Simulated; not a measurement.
## GaN (3C polytype, cell built by hand): band edges, effective masses and transport

How do electrons and holes move in GaN (3C polytype, cell built by hand)? Find the band edges, their curvature and the transport coefficients against doping.

Main program and level: unnamed code; DFT r2SCAN, scalar-relativistic, plane waves, PAW; PAW set soft_1.

## 1. The structure

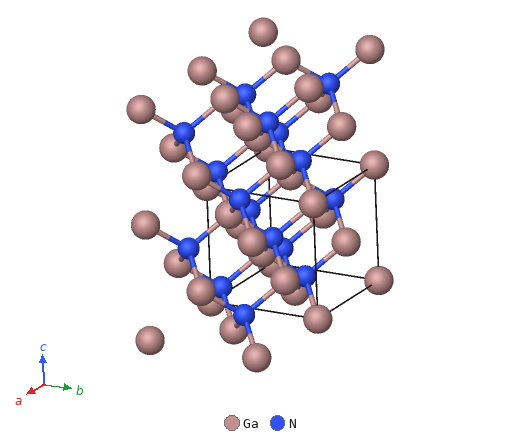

Start, viewed slightly off an axis; gallium pink, nitrogen blue. 2×1×2 cells are drawn. This picture shows the conventional cell, with its axes. Bonds to atoms that aren't drawn are left out. Some periodic images of atoms are drawn too.

Coordinates:

```cif
data_structure
_symmetry_space_group_name_H-M 'P 1'
_symmetry_Int_Tables_number 1
_cell_length_a 3.1890
_cell_length_b 3.1890
_cell_length_c 3.1890
_cell_angle_alpha 60.000
_cell_angle_beta 60.000
_cell_angle_gamma 60.000
_cell_volume 22.93
loop_
_atom_site_label
_atom_site_type_symbol
_atom_site_fract_x
_atom_site_fract_y
_atom_site_fract_z
_atom_site_occupancy
Ga1 Ga 0.00000 0.00000 0.00000 1
N2 N 0.75000 0.75000 0.75000 1
```

## 2. A first look on a coarse mesh

A coarse mesh with broad smearing shows cheaply whether there is a gap and how far the cell is from rest. The later settings follow from it.

Contents of input.yaml:

```yaml
crystal:
  lattice:
    - [0.0, 2.254964, 2.254964]
    - [2.254964, 0.0, 2.254964]
    - [2.254964, 2.254964, 0.0]
  atoms:
    - { symbol: Ga, position: [0.0, 0.0, 0.0] }
    - { symbol: "N", position: [0.75, 0.75, 0.75] }
kpoints:
  mp_grid: { grid: [8, 8, 8] }
hamiltonian:
  xc: r2scan
  pseudopotentials: { kind: paw, paw: { folder: soft_1 } }
scf:
  occupations: { method: gaussian, width: 0.1 }
output:
  forces: true
  stress: true
  eigenvalues: true
basis:
  ecutwfc: 600.0
```

The run is started by

```sh
> dft run input.yaml --threads 4 --pin off --max-ram 9216MiB --backend cpu --events-out ev --progress --plain --runs-dir out
```

Numbers of over 12 decimals in the logs are rounded to 6 here.

What it wrote:

```text
Engine: dft, x86_64-unknown-linux-gnu
Pseudopotentials: kind: paw
Pseudopotential: Ga, paw, valence charge 13, recommended cutoff 500 eV (meta_gga), soft_1/Ga.paw
Pseudopotential: N, paw, valence charge 5, recommended cutoff 500 eV (meta_gga), soft_1/N.paw
Functional definition: r2SCAN
  parameter k0 = 0.174
  parameter k1 = 0.065
  parameter a1 = 4.9479
  exchange = r2scan_x(k0 = k0, k1 = k1, a1 = a1)
  correlation = r2scan_c
Crystal: 2 atoms, lattice volume = 22.932 Å³
Basis set: ecut = 600 eV, 749 PW (Γ), exchange–correlation on 108×108×108 points (64 copies of the dense FFT grid, shifted against one another)
Bands: 13, of which v1, the nominal top of the filled ones, is band 9 counted from 1 (8 counted from 0)
Symmetry: 24 space group operations
Space group: F-43m (ITA 216), of the structure as read, at distance tolerance 2.8e-5 Å
k-points: 29 of 512 (time reversal used)
Non-local potential: Ga, projectors of the file, l = 0: 2, l = 1: 2, l = 2: 3, l = 3: 1
Non-local potential: N, projectors of the file, l = 0: 2, l = 1: 2, l = 2: 1
PAW form: soft (Blöchl's): semilocal exchange-correlation on the pseudo side does not see the compensation charge
PAW frozen core: Ga, regenerated for the run's functional (the file was generated under x = pbe(κ = 0.804, μ = 0.219515), c = pbe(β = 0.066725))
PAW frozen core: N, regenerated for the run's functional (the file was generated under x = pbe(κ = 0.804, μ = 0.219515), c = pbe(β = 0.066725))
PAW one-centre angular grid: Ga, 590 points (default); XC on 160 Gauss nodes
PAW one-centre angular grid: N, 302 points (default); XC on 160 Gauss nodes
Initial density: superposition of atomic densities (chi_scale 0.1, normalization cell, long waves kept (reshape's long-wave potential 0.00 eV rms))
Initial wavefunctions: pseudopotential atomic-orbital guess
Functional: x = r2scan, c = r2scan; τ floored in thin density (d = 2e-4 eV/Å³)
SCF iter   1: F=—  HF=-4176.846751 eV  |F-HF|=—  |Δ(HF+E_count)|=         —  Δρ=1.15e-1  dr2=2.44e0  dr2_τ=2.78e-1  ethr=3.10e-3  ⟨swp⟩=4.0  Hψ=1860  notcnv=0
preconditioner: auto → none  [insulator: Δε(μ)=2.687 eV  Ē_g=20.181 eV  σ=0.100 eV  W_gap=1.00  n_scr=8 (ndim 8)  ℏωp=32.9 eV  f_vac=0.000  D(μ)=0.00/eV (n_scr^D=0)  ε∞_Penn≈3.7]
SCF iter   2: F=—  HF=-4176.409339 eV  |F-HF|=—  |Δ(HF+E_count)|=   4.37e-1  Δρ=5.47e-2  dr2=3.31e-1  dr2_τ=9.29e-2  ethr=3.10e-3  ⟨swp⟩=2.4  Hψ=998  notcnv=0
SCF iter   3: F=—  HF=-4176.380659 eV  |F-HF|=—  |Δ(HF+E_count)|=   2.87e-2  Δρ=2.08e-2  dr2=5.26e-2  dr2_τ=4.87e-3  ethr=1.84e-3  ⟨swp⟩=2.0  Hψ=582  notcnv=0
SCF iter   4: F=—  HF=-4176.382431 eV  |F-HF|=—  |Δ(HF+E_count)|=   1.77e-3  Δρ=1.34e-2  dr2=1.73e-2  dr2_τ=2.37e-4  ethr=2.92e-4  ⟨swp⟩=2.0  Hψ=799  notcnv=0
SCF iter   5: F=—  HF=-4176.377662 eV  |F-HF|=—  |Δ(HF+E_count)|=   4.77e-3  Δρ=2.81e-3  dr2=7.15e-4  dr2_τ=1.62e-5  ethr=9.61e-5  ⟨swp⟩=2.0  Hψ=695  notcnv=0
SCF iter   6: F=—  HF=-4176.377528 eV  |F-HF|=—  |Δ(HF+E_count)|=   1.34e-4  Δρ=4.09e-4  dr2=1.50e-5  dr2_τ=2.44e-7  ethr=3.97e-6  ⟨swp⟩=2.4  Hψ=639  notcnv=0
SCF iter   7: F=—  HF=-4176.377529 eV  |F-HF|=—  |Δ(HF+E_count)|=   9.88e-7  Δρ=3.63e-5  dr2=2.31e-7  dr2_τ=3.60e-9  ethr=8.33e-8  ⟨swp⟩=2.1  Hψ=610  notcnv=0
SCF iter   8: F=-4176.377529 eV  HF=-4176.377529 eV  |F-HF|=2.73e-12  |Δ(HF+E_count)|=   2.46e-8  Δρ=3.18e-6  dr2=1.67e-9  dr2_τ=1.79e-11  ethr=5.56e-10  ⟨swp⟩=5.0  Hψ=1818  notcnv=0
SCF 1 converged in 8 iterations: F = -4176.377529 eV  dr2 = 1.67e-9
  greatest PAW one-centre occupation: 0.994 electrons in one spin orbital (limit 2), on the Ga atom at site 0 (counted from 0), in its partial waves of l = 2
SCF converged after 8 iterations
Free energy (F): -4176.377529 eV
Harris-Foulkes:  -4176.377529 eV  (|F-HF|=2.73e-12)
Internal energy: -4176.377529 eV  (E = F + TS)
E sigma→0 (E₀):  -4176.377529 eV
Fermi energy:    10.391051 eV
--- Per-component energies (eV) ---
  E_band       = -17.095736
  E_kinetic    = 240.112113
  E_local      = -1418.754185  (includes V_loc(G=0)·N_el)
  E_nonlocal   = -52.914845
  E_hartree    = 899.558696
  E_xc         = -115.735104
  E_vxc        = -139.864847  (∫ρ·V_xc dr)
  E_paw        = -2141.556813  (= ΣΔE_a)
  E_vpaw       = -452.425153  (= ΣTr[D̂ρ^β])
  E_aug_tail   = 0.000003  (compensation charges beyond the density's cutoff)
  E_vtau       = 7.634549  (kinetic-family band-sum trace: ∫τ·v_τ [+ j·A + Jᵃ·Aᵃ] dr)
  E_ewald      = -1586.404764
  E_core_change = -0.682630  (= ΣΔE_core)
  E_smearing   = -0.000000  (= −TS)
  E_closure    = 0.000000  (closes the sum)
  Σ components = -4176.377529   (vs F -4176.377529, Δ=0.00e0)
--- Forces (eV/Å), atoms counted from 1 ---
  atom   1  Ga     0.00000000    -0.00000000     0.00000000
  atom   2  N      0.00000000    -0.00000000     0.00000000
  max |Σ_I F_I| component: 3.15e-16 eV/Å
--- Stress (GPa, compression-positive) ---
       -1.539610      -0.000000      -0.000000
        0.000000      -1.539610       0.000000
       -0.000000       0.000000      -1.539610
  P = ⅓ Tr σ = -1.5396 GPa (-15.396 kbar)
--- Band table (eV; the first three rows and the last of 29) ---
  k-point 0: bands = [... 5 lower, -4.2061, 9.3306, 9.3306, 9.3306, 11.4463, 20.3451, 20.3451, 20.3451]
  k-point 1: bands = [... 5 lower, -4.2076, 7.7979, 9.1649, 9.1649, 12.6058, 19.6330, 20.5911, 20.5911]
  k-point 2: bands = [... 5 lower, -4.1805, 5.4027, 8.7971, 8.7971, 13.8717, 18.8106, 20.7963, 20.7963]
  k-point 28: bands = [... 5 lower, -2.4028, 3.5863, 5.5457, 5.6474, 16.0561, 18.4552, 20.2705, 21.1859]
```

Run time: 2.8 s. Hardware: 4 threads of Intel Xeon at 2.50GHz (Skylake/Cascade Lake), shared host; peak memory 0.4 GiB; 7.6 s of CPU time.

In the SCF lines HF is the Harris–Foulkes energy and dr2 the Hartree energy of the density residual, in eV; the loop may stop once dr2 is under the threshold and the program's other checks hold. Hψ counts applications of the Hamiltonian.

Numbers from this step:

```yaml
free_energy: -4176.3775 eV
pressure: -1.540 GPa
energy_per_atom: -2088.1888 eV
volume_per_atom: 11.47 Å³/atom
vbm_k: 0, 0, 0
cbm_k: 0, 0, 0
gap_on_the_ground_state_mesh: 2.116 eV
direct_gap_on_the_ground_state_mesh: 2.116 eV
```

The cell starts stretched (-1.5 GPa), and the mesh shows a gap of 2.12 eV.

## 3. Relaxation

Gaps and masses hang on the geometry, which is therefore relaxed at this level first.

input.yaml, the sections that differ from step 2:

```yaml
kpoints:
  mp_grid: { grid: [10, 10, 10] }
scf:
  occupations: { method: gaussian, width: 0.02 }
output:
  forces: true
  stress: true
  eigenvalues: true
  write_density: true
  write_potential: true
  elf: true
  volumetric_format: npy
relax:
  adjacent_minimum: "off"
  f_tol: 0.005
  max_steps: 80
  cell: { stress_tol: 0.05 }
# crystal, hamiltonian, basis: as in step 2
```

What it wrote:

```text
[...]
Crystal: 2 atoms, lattice volume = 22.932 Å³
Basis set: ecut = 600 eV, 749 PW (Γ), exchange–correlation on 108×108×108 points (64 copies of the dense FFT grid, shifted against one another)
Bands: 13, of which v1, the nominal top of the filled ones, is band 9 counted from 1 (8 counted from 0)
Symmetry: 24 space group operations
[...]
k-points: 47 of 1000 (time reversal used)
[...]
SCF iter   1: F=—  HF=-4176.846900 eV  |F-HF|=—  |Δ(HF+E_count)|=         —  Δρ=1.15e-1  dr2=2.43e0  dr2_τ=2.78e-1  ethr=3.10e-3  ⟨swp⟩=4.8  Hψ=3113  notcnv=0
[...]
SCF iter   8: F=-4176.377878 eV  HF=-4176.377878 eV  |F-HF|=4.61e-10  |Δ(HF+E_count)|=   3.76e-8  Δρ=3.28e-6  dr2=1.65e-9  dr2_τ=1.75e-11  ethr=5.56e-10  ⟨swp⟩=8.6  Hψ=3992  notcnv=0
SCF 1 converged in 8 iterations: F = -4176.377878 eV  dr2 = 1.65e-9
[...]
relax step   1: F+E_penalty+E_count = -4176.37787806 eV  Δ(F+E_penalty+E_count) = +0.000e0 eV  max|allowed force component| = 1.446e-17 eV/Å  Δτ_max = 0.0000 Å  P = -1.533 GPa  Ω = 22.932 Å³  (8 SCF iters, dr2 threshold 1.00e-7 eV, accepted)
Crystal: 2 atoms, lattice volume = 22.821 Å³
[...]
iter 1 solved again at ethr=7.19e-7 eV; its pass at ethr=3.10e-3 eV (dr2=1.29e-4 eV) is discarded
[...]
SCF iter   5: F=-4176.378648 eV  HF=-4176.378648 eV  |F-HF|=1.04e-8  |Δ(HF+E_count)|=   1.13e-7  Δρ=1.13e-5  dr2=1.97e-8  dr2_τ=1.19e-9  ethr=1.11e-9  ⟨swp⟩=8.6  Hψ=4116  notcnv=0
SCF 2 converged in 5 iterations: F = -4176.378648 eV  dr2 = 1.97e-8
relax step   2: F+E_penalty+E_count = -4176.37864824 eV  Δ(F+E_penalty+E_count) = -7.702e-4 eV  max|allowed force component| = 4.048e-17 eV/Å  Δτ_max = 0.0000 Å  P = -0.599 GPa  Ω = 22.821 Å³  energy of the carried Pulay correction = +2.699e-5 eV  (5 SCF iters, dr2 threshold 2.00e-7 eV, accepted)
Crystal: 2 atoms, lattice volume = 22.750 Å³
[...]
SCF iter   4: F=-4176.378797 eV  HF=-4176.378797 eV  |F-HF|=1.27e-7  |Δ(HF+E_count)|=   2.33e-7  Δρ=2.28e-5  dr2=1.18e-7  dr2_τ=9.12e-9  ethr=1.11e-9  ⟨swp⟩=8.5  Hψ=4324  notcnv=0
SCF 3 converged in 4 iterations: F = -4176.378797 eV  dr2 = 1.18e-7
relax step   3: F+E_penalty+E_count = -4176.37879718 eV  Δ(F+E_penalty+E_count) = -1.489e-4 eV  max|allowed force component| = 1.677e-17 eV/Å  Δτ_max = 0.0000 Å  P = +0.009 GPa  Ω = 22.750 Å³  energy of the carried Pulay correction = +4.425e-5 eV  (4 SCF iters, dr2 threshold 2.00e-7 eV, accepted)
[...]
SCF iter   5: F=-4176.378749 eV  HF=-4176.378749 eV  |F-HF|=9.09e-13  |Δ(HF+E_count)|=  1.73e-11  Δρ=1.23e-7  dr2=1.53e-12  dr2_τ=2.53e-13  ethr=1.00e-12  ⟨swp⟩=5.0  Hψ=2436  notcnv=0
SCF 4 converged in 5 iterations: F = -4176.378749 eV  dr2 = 1.53e-12
relax step   4: F+E_penalty+E_count = -4176.37874891 eV  Δ(F+E_penalty+E_count) = +4.826e-5 eV  max|allowed force component| = 1.388e-17 eV/Å  Δτ_max = 0.0000 Å  P = +0.006 GPa  Ω = 22.750 Å³  stress off target by 6.19e-3 GPa  SCF on the basis re-selected at this cell (its energy is not comparable with the rows above)  (5 SCF iters)
basis re-selected at this cell: Δ(F+E_penalty+E_count) = +4.826e-5 eV, ΔP = -0.002 GPa vs the last step (what re-selecting the basis moved, of the pressure what is left beyond the Pulay correction that the steps carried, after the strain that the cell walked since its last selection, with what the two solves' SCF thresholds leave and, on support functions, any second-order correction that the steps lacked; it is no m [...]
SCF converged after 5 iterations
Free energy (F): -4176.378749 eV
[...]
Internal energy: -4176.378749 eV  (E = F + TS)
E sigma→0 (E₀):  -4176.378749 eV
Fermi energy:    10.536246 eV
[...]
--- Stress (GPa, compression-positive) ---
        0.006191      -0.000000      -0.000000
       -0.000000       0.006191       0.000000
       -0.000000       0.000000       0.006191
  P = ⅓ Tr σ = 0.0062 GPa (0.062 kbar)
--- Band table (eV; the first three rows and the last of 47) ---
  k-point 0: bands = [... 5 lower, -4.0831, 9.4513, 9.4513, 9.4513, 11.6210, 20.5193, 20.5193, 20.5193]
  k-point 1: bands = [... 5 lower, -4.0842, 8.3601, 9.3412, 9.3412, 12.4707, 20.0176, 20.6908, 20.6908]
  k-point 2: bands = [... 5 lower, -4.0829, 6.4877, 9.0697, 9.0697, 13.6124, 19.2307, 20.9546, 20.9546]
  k-point 46: bands = [... 5 lower, -2.2982, 3.6166, 5.7394, 5.8055, 15.7842, 18.4403, 20.9435, 21.4523]
--- Relaxed structure (3 steps of the walk, 3 accepted, 1 SCFs on fresh bases) ---
  F+E_penalty+E_count = -4176.37874891 eV   max|allowed force component| = 1.388e-17 eV/Å   (the final SCF, on the basis selected at the relaxed cell)
  cell:  # Å, volume = 22.7499 Å³
    - [0, 2.248968, 2.248968]
    - [2.248968, 0, 2.248968]
    - [2.248968, 2.248968, 0]
  atoms:
    - { symbol: Ga, position: [0, 0, 0] }
    - { symbol: N, position: [0.750000, 0.750000, 0.750000] }
```

It took 15 s on 4 threads; peak memory 0.46 GiB; 51 s of CPU time.

Relaxation path:

```tsv
step	energy less that of the first step (eV)	largest force component (eV/Å)	pressure (GPa)	volume (Å³)
1	0.0000	0.0000	-1.53	22.93
2	-0.0008	0.0000	-0.60	22.82
3	-0.0009	0.0000	0.01	22.75
4*	-0.0009	0.0000	0.01	22.75
```

Relaxation steps marked * repeat the geometry before them on a plane-wave basis chosen anew for their cell, so energy and pressure can jump there.

The run keeps the 24 symmetry operations that it works with, so distortions that break them were not tested.

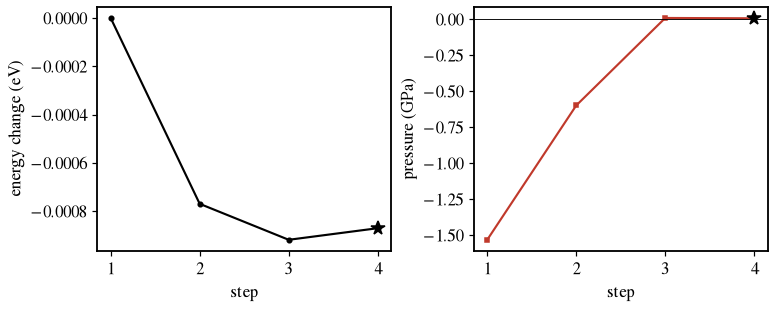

Energy and pressure along the relaxation. Stars mark steps on a basis chosen anew.

```tsv
conventional cell, symmetrised	before	after	change
a (Å)	4.510	4.498	-0.3 %
b (Å)	4.510	4.498	-0.3 %
c (Å)	4.510	4.498	-0.3 %
volume (Å³/atom)	11.47	11.37	-0.8 %
```

The relaxed structure:

```
Ga N
1.0
     0.00000    2.24897    2.24897
     2.24897    0.00000    2.24897
     2.24897    2.24897    0.00000
Ga N
1 1
Cartesian
  0.0000 0.0000 0.0000
  3.3735 3.3735 3.3735
```

This step gave:

| Property | Result |
| --- | --- |
| free energy | -4176.3787 eV |
| pressure | 0.006191 GPa |
| energy per atom | -2088.1894 eV |
| volume per atom | 11.37 Å³/atom |
| gap on the ground-state mesh | 2.170 eV |
| direct gap on the ground-state mesh | 2.170 eV |

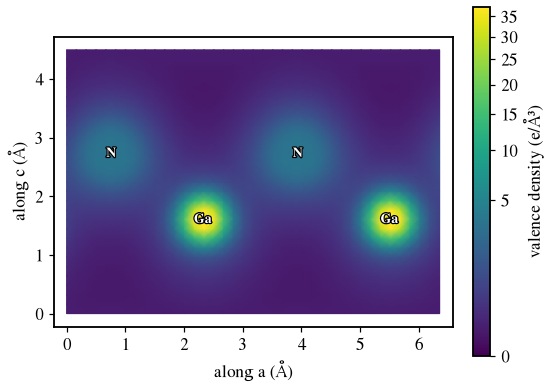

Valence density in the ac plane of a cell with a along [110], b along [-110] and c along [001] of the cube at fractional y = 0.000, with atoms of Ga and N within 0.2 Å of it. It is the smooth field of the valence electrons, not physical close to the nuclei. The map starts off the cell's origin, so that atoms lie inside it. The colour scale is stretched toward low values.

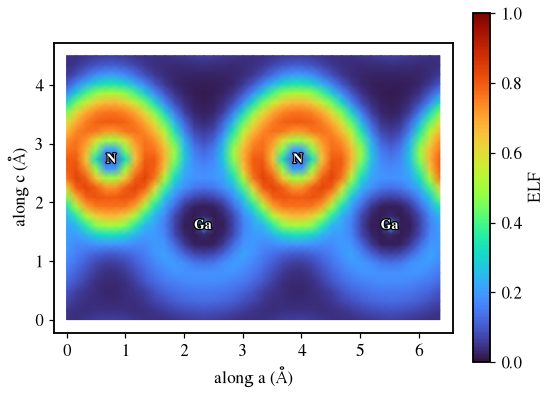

ELF in the ac plane of a cell with a along [110], b along [-110] and c along [001] of the cube at fractional y = 0.000, with atoms of Ga and N within 0.2 Å of it. It is the smooth field of the valence electrons, not physical close to the nuclei. The map starts off the cell's origin, so that atoms lie inside it.

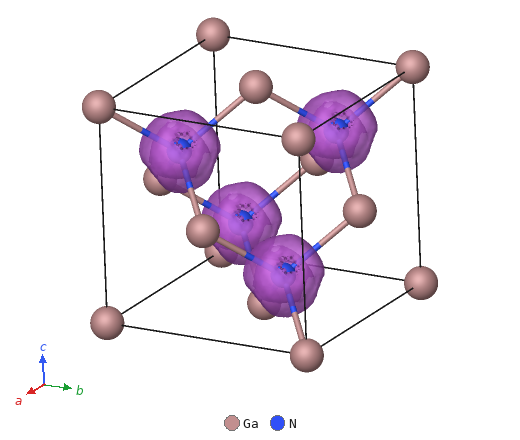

Surface of ELF = 0.77. Bonds to atoms that aren't drawn are left out.

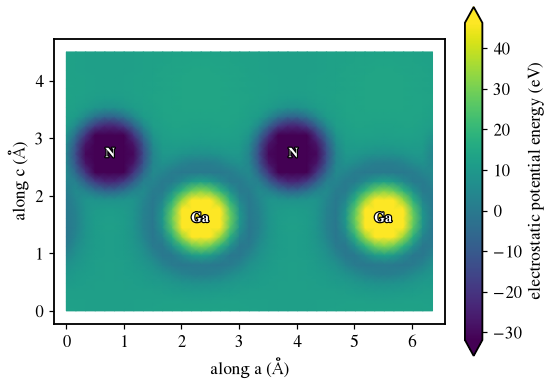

Electrostatic potential energy in the ac plane of a cell with a along [110], b along [-110] and c along [001] of the cube at fractional y = 0.000, with atoms of Ga and N within 0.2 Å of it. With pseudopotentials it is smooth inside the atoms' cores, unlike the true potential. The map starts off the cell's origin, so that atoms lie inside it.

## 4. Tighter thresholds

The runs that follow take small differences, which need a base closer to rest than an ordinary relaxation gives.

input.yaml, the sections that differ from step 3:

```yaml
crystal:
  lattice:
    - [0.0, 2.2489683284, 2.2489683284]
    - [2.2489683284, 0.0, 2.2489683284]
    - [2.2489683284, 2.2489683284, 0.0]
  atoms:
    - { symbol: Ga, position: [0.0, 0.0, 0.0] }
    - { symbol: "N", position: [0.75, 0.75, 0.75] }
scf:
  occupations: { method: fixed }
output:
  forces: true
  stress: true
  eigenvalues: true
relax:
  adjacent_minimum: "off"
  f_tol: 0.001
  max_steps: 60
  cell: { stress_tol: 0.01 }
# kpoints, hamiltonian, basis: as in step 3
```

What it wrote:

```text
[...]
Crystal: 2 atoms, lattice volume = 22.750 Å³
Basis set: ecut = 600 eV, 749 PW (Γ), exchange–correlation on 108×108×108 points (64 copies of the dense FFT grid, shifted against one another)
Bands: 13, of which v1, the nominal top of the filled ones, is band 9 counted from 1 (8 counted from 0)
Symmetry: 24 space group operations
[...]
k-point 46: bands = [... 5 lower, -2.2982, 3.6166, 5.7394, 5.8055, 15.7842, 18.4403, 20.9435, 21.4523]
--- Relaxed structure (1 steps of the walk, 1 accepted, 1 SCFs on fresh bases) ---
[...]
cell:  # Å, volume = 22.7499 Å³
    - [0.0, 2.2489683284, 2.2489683284]
    - [2.2489683284, 0.0, 2.2489683284]
    - [2.2489683284, 2.2489683284, 0.0]
  atoms:
    - { symbol: Ga, position: [0.0, 0.0, 0.0] }
    - { symbol: N, position: [0.75, 0.75, 0.75] }
[key lines of the parts left out:]
SCF converged after 4 iterations
Free energy (F): -4176.378749 eV
Fermi energy:    9.451338 eV
P = ⅓ Tr σ = 0.0062 GPa (0.062 kbar)
```

It took 6.2 s on 4 threads; peak memory 0.44 GiB.

Little changed from the start: no atom moved by 0.005 Å and no cell edge by 0.1 %.

[end of part 1 of 2]

[Launcher and loader lines and one remark on files are left out of these logs.]

[Logs are printed without paths, hosts, clocks, repeated set-up lines and the standing remarks that a program may print on its own settings, such as how far it seeks lower states.]

[Hosts, paths, dates, database ids (printed as entryN), source tags and the programs' standing remarks are cut or masked in the printed files.]
